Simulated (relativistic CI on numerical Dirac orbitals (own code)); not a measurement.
## Run report: Cr⁴⁺, relativistic CI calculation

System: Cr⁴⁺.
Method: Dirac-Coulomb-Breit CI, KLI orbitals optimised for each configuration, model QED (radiative potential, 1s self-energy scaled to tabulated hydrogen-like ionisation energies), valence Slater integrals scaled by 0.8, multiplet model of core-to-valence dipole absorption in a parametric crystal field (relativistic CI on numerical Dirac orbitals, in-house).

Key numbers:

```tsv
quantity	value
outcome	converged
hardware	1 CPU thread, shared host
```

Remarks:

Limits: free-ion energies, so absolute edge positions are off by a few eV from solids.

The input:
```
atom Cr  Z=24  charge=4  electrons=20
nucleus A=52  rms_radius_fm=3.6452
hamiltonian dirac-coulomb  breit=on  qed=on  c_scale=1
orbitals kli  potential=per-configuration
slater_scale 0.8
correlation none
mixing on
configurations
  [Ar] 3d2
  [He] 2s2 2p5 3s2 3p6 3d3
end
absorption L2,3 T=300 lorentz=0.4 gauss=0.3
crystal_field Oh 10Dq=18600
```

The run was one of a batch that the task file lists, launched with:
```bash
python <driver script> task.json out
```

The program writes its results to a structured record and prints no log; tables and figures of this report are taken from that record.

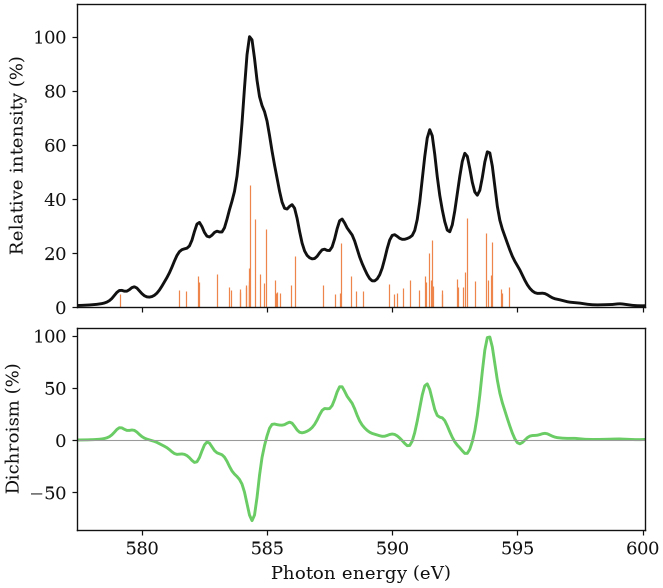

*L₂,₃ X-ray absorption of Cr V (Cr⁴⁺), [Ar] 3d², in a field of Oh symmetry with 10Dq = 18,600 cm⁻¹. Sticks are the strongest transitions, on a scale of their own. Multiplet model: relativistic Dirac–Coulomb–Breit theory, one configuration a step, Slater integrals scaled by 0.8, 300 K, Voigt broadening (Lorentzian 0.4 eV, Gaussian 0.3 eV full widths), computed with a radial Dirac CI code. Dichroism is for the ground state at zero temperature, magnetised by an exchange field of 10 meV on Sz.*

The main maxima lie at 579.7 eV (8), 582.3 eV (31), 584.3 eV (100), 586.0 eV (38), 588.0 eV (33), 590.1 eV (27), 591.5 eV (66), 592.9 eV (57) and 593.8 eV (57), heights in % of the largest; the centroid is at 588.0 eV. The ground state has S = 1.00. The circular dichroism (Δm = −1 less Δm = +1) is largest at 593.9 eV, 99 % of the isotropic maximum. The magnetised ground state has ⟨Lz⟩ = 1.40 and ⟨Sz⟩ = −1.00.
